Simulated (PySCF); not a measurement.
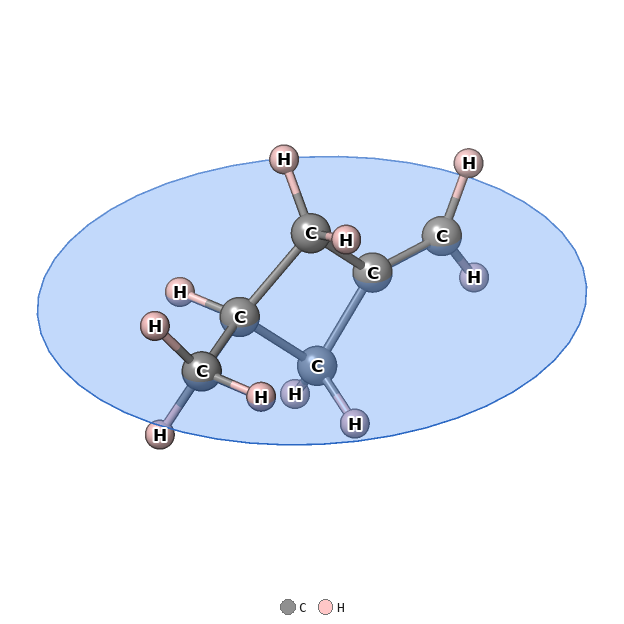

All proper rotation axes (lines) and mirror planes (discs) of the structure are drawn in. Depth is shown by fading: the farther an atom, the more it takes the colour of the background. The geometry was computed by an optimisation with PBE0-D3(BJ)/def2-SVP. No frequency run is at hand to confirm it as a minimum.

Name the symmetry elements and the point group.

Answer. It has 1 mirror plane. Point group Cs. The group has 2 operations. The geometry is achiral, and symmetry allows a dipole moment.

Cost: the PBE0-D3(BJ)/def2-SVP geometry optimisation behind this (16 atoms in its input) took 43 s of wall time on one thread (processor not recorded).
